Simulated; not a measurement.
# Be3CO: response at fixed volumes, part 2 of 2

This session takes Be3CO and sets out to find the volume at zero pressure and see how it responds at chosen volumes.

DFT PBEsol, scalar-relativistic, plane waves, PAW. Earlier steps stand in the parts before. The cell was made up by rule, so the compound may not exist in this form.

**7. Elastic constants at 0.936 V0**

Contents of input.yaml:

```yaml
crystal:
  lattice:
    - [3.1777, 0.0, 0.0]
    - [0.0, 3.1777, 0.0]
    - [0.0, 0.0, 3.1777]
  atoms:
    - { symbol: C, position: [0.0, 0.0, 0.0] }
    - { symbol: O, position: [0.5, 0.5, 0.5] }
    - { symbol: Be, position: [0.5, 0.5, 0.0] }
    - { symbol: Be, position: [0.5, 0.0, 0.5] }
    - { symbol: Be, position: [0.0, 0.5, 0.5] }
basis:
  ecutwfc: 420
kpoints:
  mp_grid: { grid: [8, 8, 8] }
hamiltonian:
  xc: pbesol
scf:
  occupations: { method: fixed }
output:
  forces: true
  stress: true
  eigenvalues: true
elastic:
  mode: relaxed_ion
  stencil: two_point
```

The run is started by

```console
$ dft run input.yaml --threads 1 --pin off --max-ram 1228MiB --backend cpu --events-out ev --progress --plain --runs-dir out
```

Output:

```text
Warning: RAYON_NUM_THREADS=1 ignored (pool sized by the plan → 1); use --threads N
Engine: dft, aarch64-unknown-linux-gnu
Pseudopotentials: kind: paw
Pseudopotential: C, paw, valence charge 4, recommended cutoff 420 eV (normal), C.paw
Pseudopotential: O, paw, valence charge 6, recommended cutoff 420 eV (normal), O.paw
Pseudopotential: Be, paw, valence charge 2, recommended cutoff 420 eV (normal), Be.paw
Functional definition: PBEsol
  exchange = pbesol_x
  correlation = pbesol_c
Crystal: 5 atoms, lattice volume = 32.088 Å³
Basis set: ecut = 420 eV, 619 PW (Γ), exchange–correlation on 48×48×48 points (8 copies of the dense FFT grid, shifted against one another)
Bands: 13, of which v1, the nominal top of the filled ones, is band 8 counted from 1 (7 counted from 0)
Symmetry: 48 space group operations
Space group: Pm-3m (ITA 221), of the structure as read, at distance tolerance 3.2e-5 Å
k-points: 35 of 512
Non-local potential: C, projectors of the file, l = 0: 2, l = 1: 2, l = 2: 1
Non-local potential: O, projectors of the file, l = 0: 2, l = 1: 2, l = 2: 1
Non-local potential: Be, projectors of the file, l = 0: 2, l = 1: 2, l = 2: 1
PAW form: soft (Blöchl's): semilocal exchange-correlation on the pseudo side does not see the compensation charge
PAW frozen core: C, regenerated for the run's functional, and the local potential with it (the file was generated under x = pbe(κ = 0.804, μ = 0.2195149727645171), c = pbe(β = 0.06672455060314922))
PAW frozen core: O, regenerated for the run's functional, and the local potential with it (the file was generated under x = pbe(κ = 0.804, μ = 0.2195149727645171), c = pbe(β = 0.06672455060314922))
PAW frozen core: Be, regenerated for the run's functional, and the local potential with it (the file was generated under x = pbe(κ = 0.804, μ = 0.2195149727645171), c = pbe(β = 0.06672455060314922))
PAW one-centre angular grid: C, 110 points (default); XC on 64 Gauss nodes
PAW one-centre angular grid: O, 110 points (default); XC on 64 Gauss nodes
PAW one-centre angular grid: Be, 110 points (default); XC on 64 Gauss nodes
Initial density: superposition of atomic densities (neutral atoms: chi_scale 0, normalization atom), corrected by the library's trained network
Initial wavefunctions: pseudopotential atomic-orbital guess
Functional: x = pbesol(κ = 0.804, μ = 0.12345679012345678), c = pbesol(β = 0.046)
SCF iter   1: F=—  HF=-1077.036428 eV  |F-HF|=—  |Δ(HF+E_count)|=         —  Δρ=9.15e-3  dr2=1.91e-2  ethr=1.77e-3  ⟨swp⟩=4.8  Hψ=2451  notcnv=0  defer=81
preconditioner: auto → none  [insulator: Δε(μ)=2.094 eV  Ē_g=15.521 eV  n_scr=6 (ndim 8)  ℏωp=26.2 eV  f_vac=0.000  ε∞_Penn≈3.9]
SCF iter   2: F=—  HF=-1077.028815 eV  |F-HF|=—  |Δ(HF+E_count)|=   7.61e-3  Δρ=2.56e-3  dr2=1.34e-3  ethr=1.20e-4  ⟨swp⟩=2.5  Hψ=1036  notcnv=0  defer=94
SCF iter   3: F=—  HF=-1077.028051 eV  |F-HF|=—  |Δ(HF+E_count)|=   7.64e-4  Δρ=9.45e-4  dr2=1.46e-4  ethr=8.41e-6  ⟨swp⟩=2.0  Hψ=769  notcnv=0  defer=98
SCF iter   4: F=—  HF=-1077.027878 eV  |F-HF|=—  |Δ(HF+E_count)|=   1.73e-4  Δρ=5.28e-4  dr2=1.02e-4  ethr=9.11e-7  ⟨swp⟩=2.3  Hψ=697  notcnv=0  defer=78
SCF iter   5: F=—  HF=-1077.027846 eV  |F-HF|=—  |Δ(HF+E_count)|=   3.19e-5  Δρ=5.77e-5  dr2=3.10e-7  ethr=6.35e-7  ⟨swp⟩=2.1  Hψ=545  notcnv=0  defer=35
SCF iter   6: F=—  HF=-1077.027804 eV  |F-HF|=—  |Δ(HF+E_count)|=   4.23e-5  Δρ=1.51e-5  dr2=1.01e-7  ethr=1.94e-9  ⟨swp⟩=2.1  Hψ=700  notcnv=0  defer=36
SCF iter   7: F=—  HF=-1077.027804 eV  |F-HF|=—  |Δ(HF+E_count)|=   2.43e-8  Δρ=1.38e-6  dr2=2.04e-10  ethr=6.31e-10  ⟨swp⟩=2.0  Hψ=523  notcnv=0  defer=36
SCF iter   8: F=—  HF=-1077.027804 eV  |F-HF|=—  |Δ(HF+E_count)|=  4.52e-11  Δρ=2.70e-7  dr2=1.49e-11  ethr=1.28e-12  ⟨swp⟩=2.0  Hψ=685  notcnv=0  defer=36
SCF iter   9: F=—  HF=-1077.027804 eV  |F-HF|=—  |Δ(HF+E_count)|=  2.50e-12  Δρ=3.69e-8  dr2=1.86e-13  ethr=9.34e-14 (applied; sched 1.00e-12)  ⟨swp⟩=2.9  Hψ=680  notcnv=0  defer=36
SCF iter  10: F=-1077.027804 eV  HF=-1077.027804 eV  |F-HF|=2.27e-13  |Δ(HF+E_count)|=  4.55e-13  Δρ=2.50e-9  dr2=1.22e-15  ethr=1.00e-12  ⟨swp⟩=8.3  Hψ=2138  notcnv=0
SCF 1 converged in 10 iterations: F = -1077.027804 eV  dr2 = 1.22e-15
Crystal: 5 atoms, lattice volume = 32.024 Å³
Symmetry: 16 space group operations
k-points: 75 of 512
Initial density: handed on by an earlier stage of this run
Initial wavefunctions: those handed on with the density
iter 1 solved again at ethr=2.56e-7 eV; its pass at ethr=3.10e-3 eV (dr2=4.10e-5 eV) is discarded
SCF iter   1: F=—  HF=-1077.021837 eV  |F-HF|=—  |Δ(HF+E_count)|=         —  Δρ=4.47e-4  dr2=4.45e-5  ethr=2.56e-7  ⟨swp⟩=2.1  Hψ=5518  notcnv=0  defer=140
preconditioner: auto → none  [insulator: Δε(μ)=2.108 eV  Ē_g=15.590 eV  n_scr=6 (ndim 8)  ℏωp=26.2 eV  f_vac=0.000  ε∞_Penn≈3.8]
SCF iter   2: F=—  HF=-1077.021784 eV  |F-HF|=—  |Δ(HF+E_count)|=   5.28e-5  Δρ=1.75e-4  dr2=5.06e-6  ethr=2.56e-7  ⟨swp⟩=2.0  Hψ=1484  notcnv=0  defer=79
SCF iter   3: F=—  HF=-1077.021782 eV  |F-HF|=—  |Δ(HF+E_count)|=   2.61e-6  Δρ=6.88e-5  dr2=7.93e-7  ethr=3.16e-8  ⟨swp⟩=2.9  Hψ=1621  notcnv=0  defer=77
SCF iter   4: F=—  HF=-1077.021782 eV  |F-HF|=—  |Δ(HF+E_count)|=   4.95e-7  Δρ=1.82e-5  dr2=1.10e-7  ethr=4.96e-9  ⟨swp⟩=2.4  Hψ=1458  notcnv=0  defer=75
SCF iter   5: F=—  HF=-1077.021782 eV  |F-HF|=—  |Δ(HF+E_count)|=   2.31e-8  Δρ=5.52e-6  dr2=4.23e-9  ethr=6.85e-10  ⟨swp⟩=2.2  Hψ=1222  notcnv=0  defer=75
SCF iter   6: F=—  HF=-1077.021782 eV  |F-HF|=—  |Δ(HF+E_count)|=  1.91e-10  Δρ=1.07e-6  dr2=1.06e-10  ethr=2.65e-11  ⟨swp⟩=2.6  Hψ=1342  notcnv=0  defer=75
SCF iter   7: F=—  HF=-1077.021782 eV  |F-HF|=—  |Δ(HF+E_count)|=  2.02e-11  Δρ=1.14e-7  dr2=9.76e-13  ethr=6.64e-13 (applied; sched 1.00e-12)  ⟨swp⟩=2.0  Hψ=1437  notcnv=0  defer=75
SCF iter   8: F=-1077.021782 eV  HF=-1077.021782 eV  |F-HF|=0.00e0  |Δ(HF+E_count)|=    0.00e0  Δρ=7.15e-9  dr2=7.87e-15  ethr=1.00e-12  ⟨swp⟩=4.0  Hψ=2984  notcnv=0
SCF 2 converged in 8 iterations: F = -1077.021782 eV  dr2 = 7.87e-15
Crystal: 5 atoms, lattice volume = 32.152 Å³
iter 1 solved again at ethr=2.83e-10 eV; its pass at ethr=3.10e-3 eV (dr2=4.54e-8 eV) is discarded
SCF iter   1: F=—  HF=-1077.033530 eV  |F-HF|=—  |Δ(HF+E_count)|=         —  Δρ=6.55e-5  dr2=4.88e-8  ethr=2.83e-10  ⟨swp⟩=2.1  Hψ=5425  notcnv=0  defer=82
preconditioner: auto → none  [insulator: Δε(μ)=2.075 eV  Ē_g=15.548 eV  n_scr=6 (ndim 8)  ℏωp=26.2 eV  f_vac=0.000  ε∞_Penn≈3.8]
SCF iter   2: F=—  HF=-1077.033489 eV  |F-HF|=—  |Δ(HF+E_count)|=   4.15e-5  Δρ=3.34e-5  dr2=2.23e-8  ethr=2.83e-10  ⟨swp⟩=2.0  Hψ=1476  notcnv=0  defer=82
SCF iter   3: F=—  HF=-1077.033489 eV  |F-HF|=—  |Δ(HF+E_count)|=   2.37e-8  Δρ=1.96e-5  dr2=3.56e-9  ethr=1.40e-10  ⟨swp⟩=2.1  Hψ=1381  notcnv=0  defer=82
SCF iter   4: F=—  HF=-1077.033489 eV  |F-HF|=—  |Δ(HF+E_count)|=   1.47e-8  Δρ=6.02e-6  dr2=1.38e-9  ethr=2.22e-11  ⟨swp⟩=2.0  Hψ=1134  notcnv=0  defer=82
SCF iter   5: F=—  HF=-1077.033489 eV  |F-HF|=—  |Δ(HF+E_count)|=   1.04e-9  Δρ=1.09e-6  dr2=1.02e-10  ethr=8.61e-12  ⟨swp⟩=2.0  Hψ=1121  notcnv=0  defer=82
SCF iter   6: F=—  HF=-1077.033489 eV  |F-HF|=—  |Δ(HF+E_count)|=  1.36e-12  Δρ=2.50e-7  dr2=7.69e-12  ethr=6.36e-13 (applied; sched 1.00e-12)  ⟨swp⟩=2.8  Hψ=1525  notcnv=0  defer=82
SCF iter   7: F=—  HF=-1077.033489 eV  |F-HF|=—  |Δ(HF+E_count)|=    0.00e0  Δρ=4.16e-8  dr2=2.25e-13  ethr=4.81e-14 (applied; sched 1.00e-12)  ⟨swp⟩=2.8  Hψ=1508  notcnv=0  defer=82
SCF iter   8: F=-1077.033489 eV  HF=-1077.033489 eV  |F-HF|=2.27e-13  |Δ(HF+E_count)|=  2.27e-13  Δρ=8.23e-9  dr2=8.14e-15  ethr=1.00e-12  ⟨swp⟩=3.9  Hψ=2718  notcnv=0
SCF 3 converged in 8 iterations: F = -1077.033489 eV  dr2 = 8.14e-15
Symmetry: 8 space group operations
k-points: 105 of 512
iter 1 solved again at ethr=6.35e-8 eV; its pass at ethr=3.10e-3 eV (dr2=1.02e-5 eV) is discarded
SCF iter   1: F=—  HF=-1077.027858 eV  |F-HF|=—  |Δ(HF+E_count)|=         —  Δρ=2.38e-4  dr2=1.02e-5  ethr=6.35e-8  ⟨swp⟩=2.0  Hψ=7667  notcnv=0  defer=144
preconditioner: auto → none  [insulator: Δε(μ)=2.126 eV  Ē_g=15.568 eV  n_scr=6 (ndim 8)  ℏωp=26.2 eV  f_vac=0.000  ε∞_Penn≈3.8]
SCF iter   2: F=—  HF=-1077.027815 eV  |F-HF|=—  |Δ(HF+E_count)|=   4.30e-5  Δρ=1.05e-4  dr2=1.83e-6  ethr=6.35e-8  ⟨swp⟩=1.7  Hψ=1716  notcnv=0  defer=108
SCF iter   3: F=—  HF=-1077.027815 eV  |F-HF|=—  |Δ(HF+E_count)|=   8.64e-7  Δρ=1.68e-5  dr2=6.15e-8  ethr=1.15e-8  ⟨swp⟩=2.2  Hψ=1914  notcnv=0  defer=107
SCF iter   4: F=—  HF=-1077.027815 eV  |F-HF|=—  |Δ(HF+E_count)|=   1.52e-8  Δρ=5.60e-6  dr2=7.71e-9  ethr=3.84e-10  ⟨swp⟩=2.0  Hψ=2063  notcnv=0  defer=107
SCF iter   5: F=—  HF=-1077.027815 eV  |F-HF|=—  |Δ(HF+E_count)|=   1.02e-9  Δρ=2.04e-6  dr2=1.13e-9  ethr=4.82e-11  ⟨swp⟩=2.0  Hψ=1637  notcnv=0  defer=107
SCF iter   6: F=—  HF=-1077.027815 eV  |F-HF|=—  |Δ(HF+E_count)|=  2.61e-10  Δρ=4.55e-7  dr2=3.51e-11  ethr=7.04e-12  ⟨swp⟩=2.8  Hψ=1945  notcnv=0  defer=107
SCF iter   7: F=—  HF=-1077.027815 eV  |F-HF|=—  |Δ(HF+E_count)|=  2.73e-12  Δρ=7.13e-8  dr2=6.02e-13  ethr=2.19e-13 (applied; sched 1.00e-12)  ⟨swp⟩=2.6  Hψ=2172  notcnv=0  defer=107
SCF iter   8: F=-1077.027815 eV  HF=-1077.027815 eV  |F-HF|=0.00e0  |Δ(HF+E_count)|=    0.00e0  Δρ=9.46e-9  dr2=9.56e-15  ethr=1.00e-12  ⟨swp⟩=4.0  Hψ=4040  notcnv=0
SCF 4 converged in 8 iterations: F = -1077.027815 eV  dr2 = 9.56e-15
iter 1 solved again at ethr=9.68e-11 eV; its pass at ethr=3.10e-3 eV (dr2=1.55e-8 eV) is discarded
SCF iter   1: F=—  HF=-1077.027855 eV  |F-HF|=—  |Δ(HF+E_count)|=         —  Δρ=2.62e-5  dr2=1.74e-8  ethr=9.68e-11  ⟨swp⟩=2.7  Hψ=7748  notcnv=0  defer=113
preconditioner: auto → none  [insulator: Δε(μ)=2.126 eV  Ē_g=15.567 eV  n_scr=6 (ndim 8)  ℏωp=26.2 eV  f_vac=0.000  ε∞_Penn≈3.8]
SCF iter   2: F=—  HF=-1077.027815 eV  |F-HF|=—  |Δ(HF+E_count)|=   4.09e-5  Δρ=1.46e-5  dr2=1.41e-8  ethr=9.68e-11  ⟨swp⟩=2.0  Hψ=2110  notcnv=0  defer=113
SCF iter   3: F=—  HF=-1077.027815 eV  |F-HF|=—  |Δ(HF+E_count)|=   4.35e-9  Δρ=9.96e-6  dr2=1.86e-9  ethr=8.84e-11  ⟨swp⟩=2.7  Hψ=2121  notcnv=0  defer=113
SCF iter   4: F=—  HF=-1077.027815 eV  |F-HF|=—  |Δ(HF+E_count)|=   1.13e-8  Δρ=1.98e-6  dr2=1.15e-9  ethr=1.16e-11  ⟨swp⟩=2.0  Hψ=1959  notcnv=0  defer=113
SCF iter   5: F=—  HF=-1077.027815 eV  |F-HF|=—  |Δ(HF+E_count)|=  1.54e-10  Δρ=8.99e-7  dr2=1.53e-10  ethr=7.18e-12  ⟨swp⟩=2.0  Hψ=1612  notcnv=0  defer=113
SCF iter   6: F=—  HF=-1077.027815 eV  |F-HF|=—  |Δ(HF+E_count)|=  3.00e-11  Δρ=3.17e-7  dr2=1.29e-11  ethr=9.59e-13 (applied; sched 1.00e-12)  ⟨swp⟩=2.3  Hψ=1952  notcnv=0  defer=113
SCF iter   7: F=—  HF=-1077.027815 eV  |F-HF|=—  |Δ(HF+E_count)|=  6.82e-13  Δρ=3.84e-8  dr2=1.69e-13  ethr=8.05e-14 (applied; sched 1.00e-12)  ⟨swp⟩=2.8  Hψ=2107  notcnv=0  defer=113
SCF iter   8: F=-1077.027815 eV  HF=-1077.027815 eV  |F-HF|=0.00e0  |Δ(HF+E_count)|=  2.27e-13  Δρ=3.35e-9  dr2=1.43e-15  ethr=1.00e-12  ⟨swp⟩=3.9  Hψ=3726  notcnv=0
SCF 5 converged in 8 iterations: F = -1077.027815 eV  dr2 = 1.43e-15
SCF converged after 10 iterations
Free energy (F): -1077.027804 eV
Harris-Foulkes:  -1077.027804 eV  (|F-HF|=2.27e-13)
Internal energy: -1077.027804 eV  (E = F + TS)
E sigma→0 (E₀):  -1077.027804 eV
Fermi energy:    11.818783 eV
--- Per-component energies (eV) ---
  E_band       = 27.972113
  E_kinetic    = 335.932941
  E_local      = -448.981189  (includes V_loc(G=0)·N_el)
  E_nonlocal   = 87.591988
  E_hartree    = 159.976678
  E_xc         = -182.076613
  E_vxc        = -218.908173  (∫ρ·V_xc dr)
  E_paw        = -420.238494  (= ΣΔE_a)
  E_vpaw       = -47.619463  (= ΣTr[D̂ρ^β])
  E_aug_tail   = 0.002652  (compensation charges beyond the density's cutoff)
  E_ewald      = -609.320750
  E_core_change = 0.084982  (= ΣΔE_core)
  E_smearing   = -0.000000  (= −TS)
  E_closure    = -0.000000  (closes the sum)
  Σ components = -1077.027804   (vs F -1077.027804, Δ=0.00e0)
--- Forces (eV/Å), atoms counted from 1 ---
  atom   1  C     -0.00000000    -0.00000000    -0.00000000
  atom   2  O      0.00000000     0.00000000    -0.00000000
  atom   3  Be     0.00000000    -0.00000000    -0.00000000
  atom   4  Be     0.00000000     0.00000000    -0.00000000
  atom   5  Be     0.00000000     0.00000000    -0.00000000
  max |Σ_I F_I| component: 1.69e-29 eV/Å
--- Stress (GPa, compression-positive) ---
       14.562129       0.000000       0.000000
        0.000000      14.562129       0.000000
        0.000000      -0.000000      14.562129
  P = ⅓ Tr σ = 14.5621 GPa (145.621 kbar)
--- Band table (eV; the first three rows and the last of 35) ---
  k-point 0: bands = ["-13.3032", "-0.3009", "-0.0105", "-0.0105", "-0.0105", "10.5806", "10.5806", "10.5806", "14.8011", "14.8011", "17.0258", "20.1752", "20.1752"]
  k-point 1: bands = ["-13.2995", "-1.1573", "0.0592", "0.0592", "1.0162", "9.7171", "10.5036", "10.5036", "14.7453", "15.6986", "17.4231", "19.3004", "19.3004"]
  k-point 2: bands = ["-13.2904", "-1.9059", "0.2354", "0.2354", "2.2589", "8.2005", "10.2698", "10.2698", "14.6125", "16.8717", "18.2210", "18.2210", "18.9517"]
  k-point 34: bands = ["-13.4307", "0.9691", "0.9691", "0.9691", "2.9666", "4.9222", "4.9222", "4.9222", "18.1979", "18.1979", "18.1979", "20.6767", "20.6767"]
--- Elastic constants: 2 strain directions × 2 members + reference (group order 48) ---
  dense FFT box of the reference and of every strained cell: 24×24×24
  strains applied: 11, 23; error gains: componentwise 1.00 (the most a stress slope's error grows in a printed constant), spectral 1.73 (1 for all six strains in a standard setting)
  C = ∂σ_k/∂η_j (tension-positive GPa; Voigt order 11 22 33 23 13 12):
       524.773    105.155    105.155     -0.000     -0.000     -0.000
       105.155    524.773    105.155     -0.000     -0.000     -0.000
       105.155    105.155    524.773     -0.000     -0.000     -0.000
        -0.000     -0.000      0.000    141.022     -0.000      0.000
        -0.000     -0.000      0.000      0.000    141.022     -0.000
        -0.000      0.000     -0.000      0.000      0.000    141.022
  reference stress σ⁰ (GPa):    -14.562    -14.562    -14.562      0.000     -0.000     -0.000
  C* (energy form; C + prestress term) asymmetry max|C*_kj − C*_jk| = 2.842e-14 GPa — a small one proves nothing (zero by symmetry where the batch's group is 432, −43m or m−3m); a large one is finite-difference/SCF noise where every solve meets its electron count
  moduli (Voigt/Reuss/Hill, GPa): K = 245.03/245.03/245.03   G = 168.54/162.31/165.42   E = 405.10   ν = 0.224
  mechanically stable: yes (min eigenvalue of sym C = 141.02 GPa)
  strain η (Voigt 11):  stress-route row diagonal C_11 = 524.77 GPa, energy-path curvature d²(F+E_count+ΔE)/dδ²/Ω₀ = 526.15 GPa
         δ    σ_11 (GPa)             F (eV)   n_scf  n_hpsi   n_pw
    -2.000e-3     -15.6198       -1077.0217821       8   17962    647   relax 0 steps, max|allowed force component| 1.99e-29 eV/Å
     2.000e-3     -13.5207       -1077.0334887       8   17178    647   relax 0 steps, max|allowed force component| 7.59e-30 eV/Å
  strain η (Voigt 23):  stress-route row diagonal C_44 = 141.02 GPa, energy-path curvature d²(F+E_count+ΔE)/dδ²/Ω₀ = 148.86 GPa
         δ    σ_23 (GPa)             F (eV)   n_scf  n_hpsi   n_pw
    -2.000e-3      -0.2820       -1077.0278145       8   24414    647   relax 0 steps, max|allowed force component| 4.05e-29 eV/Å
     2.000e-3       0.2820       -1077.0278145       8   24589    647   relax 0 steps, max|allowed force component| 9.70e-30 eV/Å
```

Run time: 21 s. Hardware: 1 thread of Arm Neoverse N1, shared host; peak memory 0.33 GiB.

The cell stands under 14.6 GPa, so these are stress–strain coefficients at that pressure.

Derived from the tensor and the density, 2.849 g/cm³, with v_l = √((B+4G/3)/ρ), v_t = √(G/ρ), v_m = [(2/v_t³+1/v_l³)/3]^(−1/3) and Θ = (ħ/k_B)·v_m·(6π²n/V)^(1/3):

| quantity | value |
| --- | --- |
| bulk modulus B | 245.0 GPa |
| shear modulus G | 165.4 GPa |
| B/G | 1.48 |
| universal anisotropy index | 0.19 |
| sound speeds v_l, v_t | 12784, 7620 m/s |
| Debye temperature Θ | 1351 K |

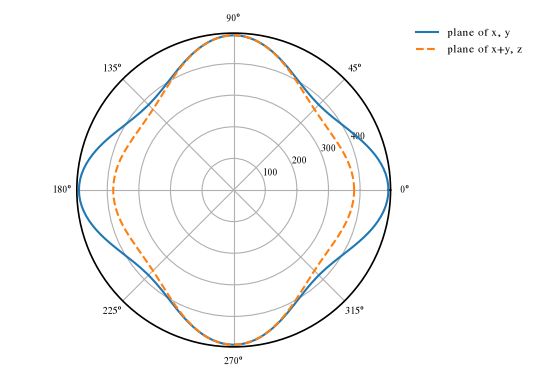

Young's modulus (GPa, as the radius) by direction in planes through the Cartesian axes; the angle runs from the first direction named to the second, and planes that repeat another are left out.

**8. Outcome**

What follows sums up all 2 parts.

| quantity | value |
| --- | --- |
| reference volume V0, last point of the coarse search | 6.86 Å³/atom at 0.1 GPa |
| pressure, gap at 0.936 V0 | 14.6 GPa, 2.13 eV |
| C11, C12, C44 (relaxed-ion at 0.936 V0) | 525, 105, 141 GPa |
| B, G, E (Hill) (relaxed-ion at 0.936 V0) | 245, 165, 405 GPa |
| Poisson ratio (relaxed-ion at 0.936 V0) | 0.22 |
| Debye temperature at 0.936 V0 | 1351 K |

What this shows: The tensor at 0.936 V0 is positive definite (least eigenvalue 141 GPa), so the crystal resists every homogeneous strain. By Pugh's rule of thumb B/G = 1.48 (under 1.75) points to a brittle solid; Young's modulus ranges from about 355 to 490 GPa with direction.

The gaps are Kohn-Sham values of a semilocal functional, not quasiparticle or optical gaps. Such gaps usually fall short of the measured ones.
